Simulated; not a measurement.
# C2H5S: rigid scan of one bond length

Wanted for C2H5S: a rigid scan of one bond length. SMILES: [CH2]SC.

All numbers are computed with an electronic-structure code through its Python package. Level of theory: r2SCAN0/def2-SVP.

### 1 The system

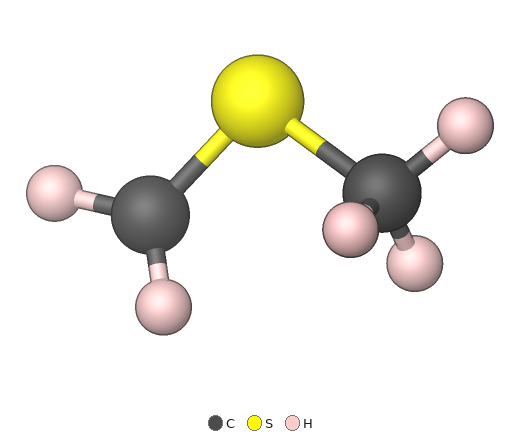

The structure that the script starts from, seen from a chosen angle (carbon dark grey, sulfur yellow, hydrogen pink).

No structure file is read: the coordinates are typed or built in the script.

### 2 Script

Input file c2h5s_scan.py:

```python
# -*- coding: utf-8 -*-
"""Stretching a bond of C2H5S, the rest held rigid."""

import dft as az
import matplotlib.pyplot as plt
import numpy as np

geometry = (
    az.Crystal.molecule()
    .atom("C", (-0.7345, 1.0857, -0.6551))
    .atom("S", (0.852, 0.6255, -0.5011))
    .atom("C", (0.6117, -0.8661, 0.4791))
    .atom("H", (-1.5223, 0.5798, -0.226))
    .atom("H", (-1.0063, 2.0223, -1.2469))
    .atom("H", (0.174, -0.6124, 1.4495))
    .atom("H", (1.6502, -1.3115, 0.6914))
    .atom("H", (0.0672, -1.5804, -0.0466))
)

symbols = [site.symbol for site in geometry.cartesian_sites]
start = np.array([site.position_ang for site in geometry.cartesian_sites])
axis = (start[6] - start[2]) / np.linalg.norm(start[6] - start[2])
moving = [6]
lengths, energies = [1.012, 1.058, 1.104, 1.15, 1.196, 1.242, 1.288, 1.357], []
for length in lengths:
    xyz = start.copy()
    xyz[moving] += (length - np.linalg.norm(start[6] - start[2])) * axis
    point = az.Crystal.molecule()
    for symbol, place in zip(symbols, xyz):
        point = point.atom(symbol, place.tolist())
    job = (
        point.calculation()
        .basis(gaussian="def2-SVP")
        .functional("R2SCAN0")
        .spin("collinear", total=1)
    )
    rep = job.run(threads=1).report
    energies.append(rep["free_energy_ev"])
    print(f"r = {length:6.3f} A  E = {energies[-1]:.5f} eV  <S^2> = {abs(rep['mean_field']['state']['spin_squared']):.3f}")

# quartic fit about the minimum
fit = np.polynomial.Polynomial.fit(lengths, np.array(energies) - min(energies), 4).convert()
roots = [r.real for r in fit.deriv().roots() if abs(r.imag) < 1e-9 and fit.deriv(2)(r.real) > 0]
r_e = min(roots, key=lambda r: abs(r - lengths[int(np.argmin(energies))]))
print(f"minimum of the fit at {r_e:.4f} A, force constant {fit.deriv(2)(r_e):.2f} eV/A^2")
plt.figure(figsize=(4.5, 3))
plt.plot(lengths, np.array(energies) - min(energies), "o-")
plt.xlabel("bond length (A)")
plt.ylabel("E - E(min) (eV)")
plt.tight_layout()
plt.savefig("scan.png", dpi=100)
```

### 3 The calls as engine input

The package turns the script's settings into the engine's input (first run):

```yaml
crystal:
  periodic: [false, false, false]
  atoms:
    - { symbol: C, position_ang: [-0.7345, 1.0857, -0.6551] }
    - { symbol: S, position_ang: [0.852, 0.6255, -0.5011] }
    - { symbol: C, position_ang: [0.6117, -0.8661, 0.4791] }
    - { symbol: H, position_ang: [-1.5223, 0.5798, -0.226] }
    - { symbol: H, position_ang: [-1.0063, 2.0223, -1.2469] }
    - { symbol: H, position_ang: [0.174, -0.6124, 1.4495] }
    - { symbol: H, position_ang: [1.525775380734592, -1.258135796417128, 0.6659639415791564] }
    - { symbol: H, position_ang: [0.0672, -1.5804, -0.0466] }
basis:
  gaussian:
    orbitals: def2-SVP
hamiltonian:
  xc: r2scan0
magnetization:
  spin_polarized: true
  initial_magnetization: 1.0
```

### 4 Running it

On the command line:

```sh
> python c2h5s_scan.py
```

Output:

```text
r =  1.012 A  E = -12981.62690 eV  <S^2> = 0.757
r =  1.058 A  E = -12981.74301 eV  <S^2> = 0.757
r =  1.104 A  E = -12981.76790 eV  <S^2> = 0.757
r =  1.150 A  E = -12981.72257 eV  <S^2> = 0.757
r =  1.196 A  E = -12981.62358 eV  <S^2> = 0.757
r =  1.242 A  E = -12981.48403 eV  <S^2> = 0.757
r =  1.288 A  E = -12981.31422 eV  <S^2> = 0.757
r =  1.357 A  E = -12981.02005 eV  <S^2> = 0.757
minimum of the fit at 1.0957 A, force constant 34.86 eV/A^2
```

Wall time 46 s (1 thread of Arm Neoverse V1, shared host); peak memory 0.3 GiB.

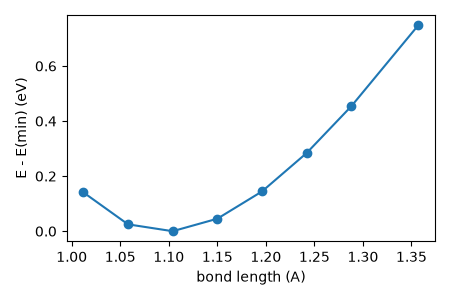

scan.png, as the script drew it.

### 5 Inputs of later runs

The engine's inputs for some of the other runs:

Run 2, against run 1:

```diff
@@ -10 +10 @@
-    - { symbol: H, position_ang: [1.525775380734592, -1.258135796417128, 0.6659639415791564] }
+    - { symbol: H, position_ang: [1.5673242616770735, -1.2759556053451793, 0.6744577571054817] }
```

Run 6, against run 1:

```diff
@@ -10 +10 @@
-    - { symbol: H, position_ang: [1.525775380734592, -1.258135796417128, 0.6659639415791564] }
+    - { symbol: H, position_ang: [1.7335197854469993, -1.3472348410573844, 0.7084330192107828] }
```

Run 7, against run 1:

```diff
@@ -10 +10 @@
-    - { symbol: H, position_ang: [1.525775380734592, -1.258135796417128, 0.6659639415791564] }
+    - { symbol: H, position_ang: [1.7750686663894808, -1.3650546499854357, 0.7169268347371082] }
```

Lines on the test bed's own set-up are left out of the output.

A comment line of the script is reworded here; the code is as run.

### 6 What each run gave

From the records of these 8 runs:

| run | distance (Å) | energy from run 3 (eV) | <S²> | SCF cycles | CPU time (s) |
| --- | --- | --- | --- | --- | --- |
| 1 | 1.01 | 0.1410 | 0.76 | 20 | 5.7 |
| 2 | 1.06 | 0.0249 | 0.76 | 20 | 5.5 |
| 3 | 1.10 | 0.0000 | 0.76 | 20 | 5.5 |
| 4 | 1.15 | 0.0453 | 0.76 | 20 | 5.6 |
| 5 | 1.20 | 0.1443 | 0.76 | 19 | 5.4 |
| 6 | 1.24 | 0.2839 | 0.76 | 19 | 5.5 |
| 7 | 1.29 | 0.4537 | 0.76 | 19 | 5.4 |
| 8 | 1.36 | 0.7478 | 0.76 | 19 | 5.5 |

### 7 Results

| quantity | value |
| --- | --- |
| bond length at the fit's minimum | 1.0957 Å |
| runs compared | 8 |
| range of energy | 0.748 eV |
| lowest point, distance (Å) | 1.10 |

What this shows: The curve has its lowest point inside the range, at 1.10. The ends stand 0.141 and 0.748 eV above it. The distance scanned is the script's pair 2, 6. The rest of the molecule is held rigid at a force-field or estimated start geometry, and the basis set is modest; single-reference methods fail as a bond breaks. The species is open-shell (spin multiplicity 2).
